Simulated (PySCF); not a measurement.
# Atomic calculation, with input and output: Cs⁻

Cs⁻, configuration 1s2 2s2 2p6 3s2 3p6 3d10 4s2 4p6 4d10 5s2 5p6 6s2, multiplicity 1. Computed at this level: unrestricted LC-wPBE, ANO-RCC-VTZP, spin-free X2C-1e, Gaussian nucleus (PySCF).

### Log (extracts)
```
damping factor = 0
level_shift factor = 0
DIIS = <class 'pyscf.scf.diis.CDIIS'>
diis_start_cycle = 1
diis_space = 10
diis_damp = 0
SCF conv_tol = 1e-09
SCF conv_tol_grad = None
number electrons alpha = 28  beta = 28
XC functionals = LC_WPBE
    O. A. Vydrov and G. E. Scuseria.,  J. Chem. Phys. 125, 234109 (2006)
cycle= 1 E= -7785.38440228463  delta_E= -0.00434  |g|= 0.0106  |ddm|= 0.0579
cycle= 2 E= -7785.38445080703  delta_E= -4.85e-05  |g|= 0.00467  |ddm|= 0.0104
cycle= 3 E= -7785.38445801085  delta_E= -7.2e-06  |g|= 0.000603  |ddm|= 0.00323
cycle= 4 E= -7785.38445895476  delta_E= -9.44e-07  |g|= 0.000187  |ddm|= 0.00209
cycle= 5 E= -7785.38445911265  delta_E= -1.58e-07  |g|= 2.89e-05  |ddm|= 0.00116
cycle= 6 E= -7785.38445911733  delta_E= -4.69e-09  |g|= 1.09e-06  |ddm|= 0.000241
cycle= 7 E= -7785.38445911733  delta_E= 4.55e-12  |g|= 3.92e-08  |ddm|= 7.32e-06
converged SCF energy = -7785.38445911733  <S^2> = -1.0658141e-14  2S+1 = 1
```

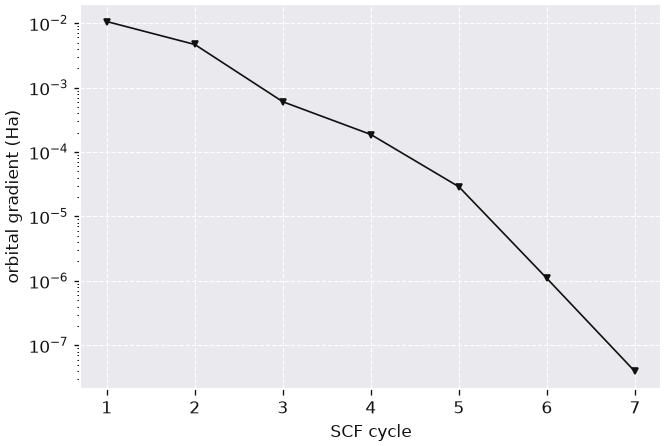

Convergence: orbital gradient against the SCF cycle. The residual falls at every step. It goes from 0.011 to 3.9×10⁻⁸ in 7 steps.

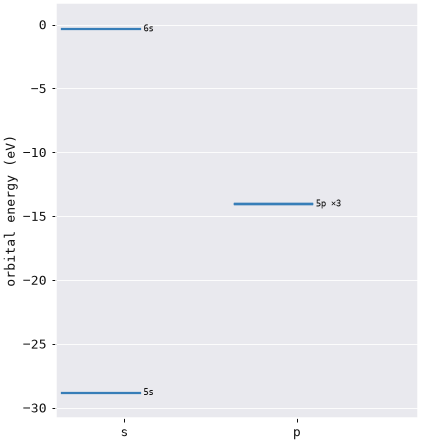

Orbital energies of the mean field, from the top down to −28.8 eV, by angular momentum; ×n counts the orbitals under one label. The highest filled orbital is 6s at −0.345 eV, the lowest empty one p at 2.82 eV.

### Input
```python
from pyscf import gto, scf, dft, mp, cc
import basis_set_exchange as bse
mol = gto.M(atom="Cs 0 0 0", charge=-1, spin=0, symmetry="D2h",
            basis=gto.basis.parse(bse.get_basis("ANO-RCC-VTZP", elements=["Cs"], fmt="nwchem")),
            nucmod="G")
mf = dft.UKS(mol, xc="LC_WPBE").sfx2c1e()
mf.irrep_nelec = {'Ag': (10, 10), 'B1g': (2, 2), 'B2g': (2, 2), 'B3g': (2, 2), 'B1u': (4, 4), 'B2u': (4, 4), 'B3u': (4, 4)}
mf.kernel()
```

The script is an equivalent of what the driver set up; the driver started from orbitals of its own, so the log can be shorter than this script's would be, and it computed the properties (radii, ⟨L²⟩, response) afterwards. It held the occupations shell by shell, which the script's counts by irreducible representation don't always enforce.

### Key numbers

- outcome: converged
- total energy: −7785.3845 hartree
- SCF iterations: 7
- hardware: 1 CPU thread, shared host
- CPU time: 7.9 s (integrals apart)
